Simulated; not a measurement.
**Geometry relaxation of C$_{4}$H$_{9}$Zn (part 1 of 2)**

The run: geometry relaxation of C$_{4}$H$_{9}$Zn, multiplicity 2. Method and program: r2SCAN/def2-SVP, UKS.

Figures and captions count atoms from 1; the log counts them from 0 in places.

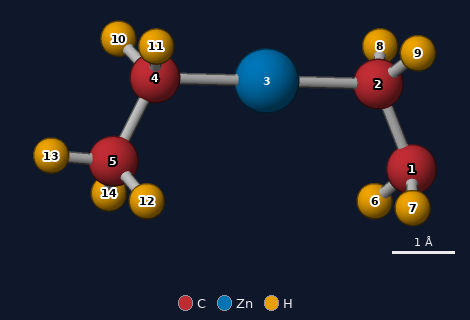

*The input geometry (ball-and-stick view, seen at a tilt; atoms are numbered from 1 in the order of the input). Sticks mark near contacts.*

Bond lengths as drawn: C–C 1.53 Å, C–H 1.09 to 1.10 Å and C–Zn 1.96 Å.

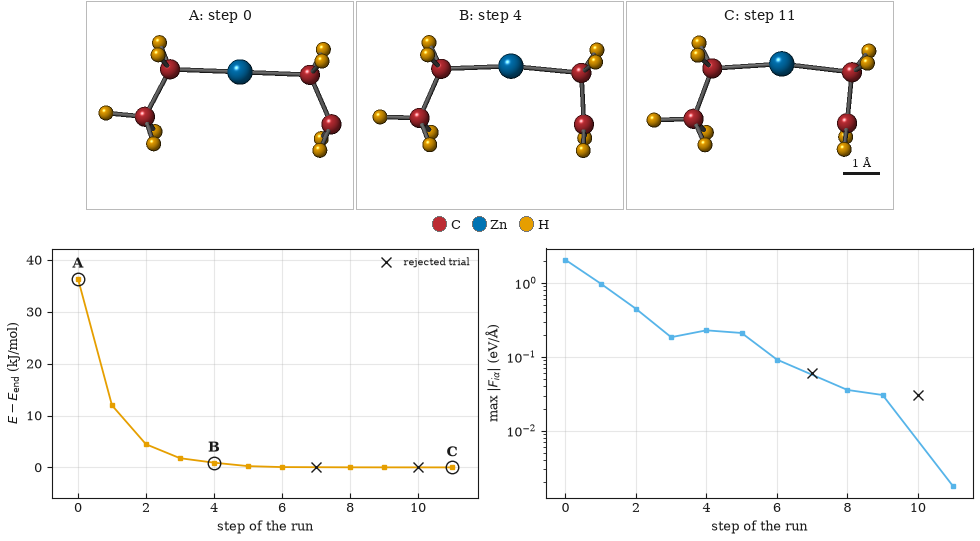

*Frames of the relaxation (ball-and-stick view, seen at a tilt) above the curves, on which the letters mark them (the first geometry is step 0 here and step 1 in the log).*

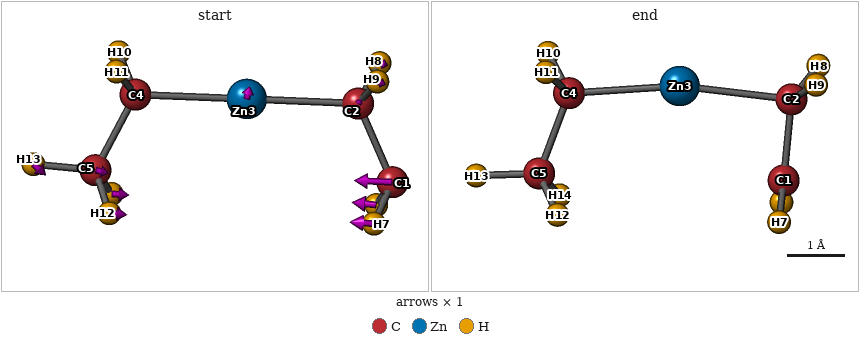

*Before (left) and after (right) the relaxation, at one scale (ball-and-stick view, seen at a tilt). The pink arrows give the displacements, at true length.*

C1 moves most after the best rigid fit: 0.68 Å. By element the largest moves are C 0.68 Å, H 0.44 Å, Zn 0.24 Å. Among the contacts that change: C1–C2 1.529 → 1.459 Å, C2–Zn3 1.958 → 1.978 Å, C4–H10 1.096 → 1.106 Å, C5–H12 1.094 → 1.103 Å. Among the angles that change: C1–C2–Zn3 115.4° → 91.3°, C2–Zn3–C4 179.9° → 169.3°, H6–C1–H7 106.8° → 117.2°. Over 11 geometry steps the energy falls by 36.4 kJ/mol. The largest force component goes from 2.1 to 0.0018 eV/Å. The line search rejected the trial steps at points 7, 10 (counted from 0) and went back. (Atoms are counted from 1 in the order of the input.)

These pictures come from the run below.

**Input**
```yaml
crystal:
  periodic: [false, false, false]
  atoms:
    - {symbol: C, position_ang: [0.235270, 1.980200, 1.807360]}
    - {symbol: C, position_ang: [1.039000, 0.686130, 1.679060]}
    - {symbol: Zn, position_ang: [0.521310, -0.479880, 0.193880]}
    - {symbol: C, position_ang: [0.000380, -1.642790, -1.292580]}
    - {symbol: C, position_ang: [-1.157340, -1.131600, -2.150140]}
    - {symbol: H, position_ang: [-0.830540, 1.786550, 1.957870]}
    - {symbol: H, position_ang: [0.320050, 2.604740, 0.913570]}
    - {symbol: H, position_ang: [0.961770, 0.105170, 2.605510]}
    - {symbol: H, position_ang: [2.104800, 0.917890, 1.568710]}
    - {symbol: H, position_ang: [-0.247790, -2.627070, -0.878570]}
    - {symbol: H, position_ang: [0.885570, -1.805020, -1.918630]}
    - {symbol: H, position_ang: [-0.929610, -0.166540, -2.611560]}
    - {symbol: H, position_ang: [-1.402420, -1.823120, -2.963990]}
    - {symbol: H, position_ang: [-2.070730, -0.994400, -1.564490]}
basis:
  gaussian:
    orbitals: def2-SVP
hamiltonian:
  xc: {name: r2SCAN}
magnetization:
  spin_polarized: true
  initial_magnetization: 1
relax: {}
```

Launch command:
```bash
dft run job.yaml --threads 8 --pin off --max-ram 17400MiB --events-out events.jsonl --progress --plain --runs-dir runs
```

**What the program printed**
```
The last accepted step is kept in runs//last_step.txt (removed where the run ends without a failure and the disk answers)
Functional definition: r2SCAN
  name "r2SCAN"
  parameter k0 = 0.174
  parameter k1 = 0.065
  parameter a1 = 4.9479
  exchange = r2scan_x(k0 = k0, k1 = k1, a1 = a1)
  correlation = r2scan_c
1512 factors; their error is unknown
mean field evaluation 1: about -52677.6117 eV, gradient 6.9e1 eV
mean field evaluation 2: about -52621.8761 eV, gradient 1.2e2 eV
mean field evaluation 4: about -52698.0617 eV, gradient 1.5e1 eV
mean field evaluation 8: about -52699.4070 eV, gradient 1.7e-1 eV
mean field evaluation 16: about -52699.3402 eV, gradient 1.3e-3 eV
mean field -52699.34019626 eV, -1936.6650313168 hartree, gradient 3.2e-5 eV, S^2 0.755310; 0 other end points of the search recorded, 0 dependent functions left out
the calculation of the forces begins
reference -52699.34021260 eV, -1936.6650319174 hartree; 32, 31 occupied and 100, 101 virtual orbitals, 1512 factors
relax step   1: F+E_penalty+E_count = -52699.34019626 eV  Δ(F+E_penalty+E_count) = +0.000e0 eV  max|allowed force component| = 2.067e0 eV/Å  Δτ_max = 0.0000 Å  (35 SCF iters, accepted)
these checks for a lower state are left out or cut short: starts, cluster_reference, orbital_swaps, neighbouring_geometries, increment
1512 factors; their error is unknown
mean field -52699.59319416 eV, -1936.6743288180 hartree, gradient 2.3e-5 eV, S^2 0.756918; 0 other end points of the search recorded, 0 dependent functions left out
[... from here on the field's lines of each further geometry are left out, up to the last ...]
relax step   2: F+E_penalty+E_count = -52699.59319416 eV  Δ(F+E_penalty+E_count) = -2.530e-1 eV  max|allowed force component| = 9.861e-1 eV/Å  Δτ_max = 0.1351 Å  (34 SCF iters, accepted)
relax step   3: F+E_penalty+E_count = -52699.67096773 eV  Δ(F+E_penalty+E_count) = -7.777e-2 eV  max|allowed force component| = 4.494e-1 eV/Å  Δτ_max = 0.0777 Å  (36 SCF iters, accepted)
relax step   4: F+E_penalty+E_count = -52699.69879861 eV  Δ(F+E_penalty+E_count) = -2.783e-2 eV  max|allowed force component| = 1.851e-1 eV/Å  Δτ_max = 0.2000 Å  (35 SCF iters, accepted)
relax step   5: F+E_penalty+E_count = -52699.70776510 eV  Δ(F+E_penalty+E_count) = -8.966e-3 eV  max|allowed force component| = 2.293e-1 eV/Å  Δτ_max = 0.1001 Å  (36 SCF iters, accepted)
relax step   6: F+E_penalty+E_count = -52699.71463148 eV  Δ(F+E_penalty+E_count) = -6.866e-3 eV  max|allowed force component| = 2.111e-1 eV/Å  Δτ_max = 0.1511 Å  (36 SCF iters, accepted)
relax step   7: F+E_penalty+E_count = -52699.71654460 eV  Δ(F+E_penalty+E_count) = -1.913e-3 eV  max|allowed force component| = 9.219e-2 eV/Å  Δτ_max = 0.0754 Å  (35 SCF iters, accepted)
relax step   8: F+E_penalty+E_count = -52699.71601773 eV  Δ(F+E_penalty+E_count) = +5.269e-4 eV  max|allowed force component| = 5.981e-2 eV/Å  Δτ_max = 0.0351 Å  (36 SCF iters, rejected (line search))
relax step   9: F+E_penalty+E_count = -52699.71703079 eV  Δ(F+E_penalty+E_count) = -4.862e-4 eV  max|allowed force component| = 3.574e-2 eV/Å  Δτ_max = 0.0169 Å  (35 SCF iters, accepted)
relax step  10: F+E_penalty+E_count = -52699.71709171 eV  Δ(F+E_penalty+E_count) = -6.091e-5 eV  max|allowed force component| = 3.052e-2 eV/Å  Δτ_max = 0.0203 Å  (36 SCF iters, accepted)
relax step  11: F+E_penalty+E_count = -52699.71706291 eV  Δ(F+E_penalty+E_count) = +2.880e-5 eV  max|allowed force component| = 3.037e-2 eV/Å  Δτ_max = 0.0071 Å  (31 SCF iters, rejected (line search))
the calculation of the forces begins
reference -52699.71718194 eV, -1936.6788852850 hartree; 32, 31 occupied and 100, 101 virtual orbitals, 1512 factors
relax step  12: F+E_penalty+E_count = -52699.71716455 eV  Δ(F+E_penalty+E_count) = -7.284e-5 eV  max|allowed force component| = 1.773e-3 eV/Å  Δτ_max = 0.0028 Å  (30 SCF iters, accepted)
1512 factors; their error is unknown
mean field -52699.71716455 eV, -1936.6788846458 hartree, gradient 2.7e-5 eV, S^2 0.758648; 1 other end points of the search recorded, 0 dependent functions left out
the calculation of the forces begins
reference -52699.71718194 eV, -1936.6788852850 hartree; 32, 31 occupied and 100, 101 virtual orbitals, 1512 factors
Total energy: -52699.71718194 eV, -1936.6788852850 hartree
Atom 0 at     0.056498     1.572006     1.290368 Å, force    -0.000399     0.000763     0.000144 eV/Å
Atom 1 at     1.108251     0.668095     1.742096 Å, force     0.000269    -0.000295    -0.000127 eV/Å
Atom 2 at     0.697223    -0.607846     0.287396 Å, force     0.001642    -0.001773     0.000808 eV/Å
Atom 3 at     0.036326    -1.624172    -1.239382 Å, force    -0.000066    -0.000250    -0.000480 eV/Å
Atom 4 at    -1.127754    -0.955960    -1.979565 Å, force     0.000274    -0.000791    -0.000337 eV/Å
Atom 5 at    -0.968447     1.486346     1.664013 Å, force    -0.001178     0.000499    -0.000195 eV/Å
Atom 6 at     0.256241     2.356832     0.554426 Å, force    -0.000594     0.000903    -0.000703 eV/Å
Atom 7 at     0.947814     0.211151     2.730776 Å, force     0.000297    -0.000544     0.000207 eV/Å
Atom 8 at     2.135207     1.055131     1.654969 Å, force     0.000522    -0.000320     0.000069 eV/Å
Atom 9 at    -0.261578    -2.629478    -0.887232 Å, force    -0.000413     0.000680     0.000252 eV/Å
Atom 10 at     0.879764    -1.799553    -1.933136 Å, force    -0.000309     0.000734     0.000044 eV/Å
Atom 11 at    -0.851378     0.035365    -2.376314 Å, force     0.000397     0.000278    -0.000097 eV/Å
Atom 12 at    -1.477797    -1.557173    -2.838906 Å, force    -0.000256     0.000290    -0.000048 eV/Å
Atom 13 at    -2.000648    -0.800483    -1.323509 Å, force    -0.000186    -0.000175     0.000463 eV/Å
Dipole moment:     0.066222    -0.053623     0.030659 e Å
```

**Trajectory as extended XYZ (Å, eV, eV/Å), 12 frames, from step=1 to step=12**
```
14
Properties=species:S:1:pos:R:3:forces:R:3 step=1 energy=-52699.34020
C     0.2353    1.9802    1.8074    0.0205  -2.0671  -1.5967
C     1.0390    0.6861    1.6791   -0.3682   1.3703   0.6674
Zn    0.5213   -0.4799    0.1939   -0.1032   0.0093  -0.1057
C     0.0004   -1.6428   -1.2926   -0.0839   0.3349   0.1725
C    -1.1573   -1.1316   -2.1501    0.1809  -0.0372   0.1673
H    -0.8305    1.7866    1.9579   -0.2813   0.2401   0.7422
H     0.3201    2.6047    0.9136    0.3921   0.7192   0.1311
H     0.9618    0.1052    2.6055   -0.0729  -0.3258   0.2476
H     2.1048    0.9179    1.5687    0.3814  -0.0025  -0.1646
H    -0.2478   -2.6271   -0.8786   -0.0564  -0.3024   0.1374
H     0.8856   -1.8050   -1.9186    0.2828  -0.0564  -0.1740
H    -0.9296   -0.1665   -2.6116    0.0522   0.2722  -0.1469
H    -1.4024   -1.8231   -2.9640   -0.0713  -0.1913  -0.2289
H    -2.0707   -0.9944   -1.5645   -0.2727   0.0367   0.1512
14
Properties=species:S:1:pos:R:3:forces:R:3 step=2 energy=-52699.59319
C     0.1924    1.9066    1.7025   -0.4973  -0.2046  -0.7121
C     1.0504    0.6673    1.6769   -0.4615   0.9273   0.2181
Zn    0.5272   -0.4941    0.1893   -0.0111  -0.0878  -0.0811
C     0.0061   -1.6531   -1.2945   -0.0664   0.1772   0.0667
C    -1.1546   -1.1339   -2.1489    0.0670  -0.0565   0.0281
H    -0.8761    1.8505    2.0599    0.9861  -0.0359  -0.1366
H     0.3543    2.7254    0.9436    0.0543  -0.6998   0.7100
H     0.9569    0.0802    2.6079   -0.0443   0.0049   0.0244
H     2.1212    0.9082    1.5519    0.0095   0.0434  -0.0246
H    -0.2427   -2.6438   -0.8769   -0.0177  -0.0866   0.0302
H     0.8979   -1.8166   -1.9235    0.0736  -0.0204  -0.0538
H    -0.9256   -0.1631   -2.6135    0.0163   0.0732  -0.0357
H    -1.4040   -1.8273   -2.9688   -0.0382  -0.0450  -0.0771
H    -2.0737   -0.9960   -1.5599   -0.0701   0.0107   0.0434
14
Properties=species:S:1:pos:R:3:forces:R:3 step=3 energy=-52699.67097
C     0.1708    1.8612    1.6432   -0.3943   0.1956  -0.2823
C     1.0468    0.6762    1.6799    0.0099   0.2706   0.2230
Zn    0.5391   -0.5032    0.1952    0.0081  -0.0843  -0.0572
C     0.0052   -1.6496   -1.2927   -0.0660   0.0869  -0.0040
C    -1.1564   -1.1302   -2.1480    0.0311  -0.0211   0.0171
H    -0.8517    1.8305    2.0715    0.4494  -0.0113  -0.1302
H     0.3790    2.7056    0.9550   -0.0312  -0.3535   0.3062
H     0.9433    0.1085    2.6231    0.0082  -0.0217  -0.0373
H     2.1138    0.9409    1.5614   -0.0147  -0.0379  -0.0166
H    -0.2446   -2.6433   -0.8772   -0.0015  -0.0255   0.0090
H     0.8971   -1.8152   -1.9249    0.0223  -0.0082  -0.0129
H    -0.9267   -0.1573   -2.6124    0.0025   0.0177  -0.0068
H    -1.4092   -1.8225   -2.9707   -0.0080  -0.0118  -0.0180
H    -2.0766   -0.9914   -1.5572   -0.0158   0.0045   0.0099
```

The run behind this (14 atoms in its input) needed 46 s on 8 threads of Arm Neoverse V1. The host was shared, and the program was a development build.
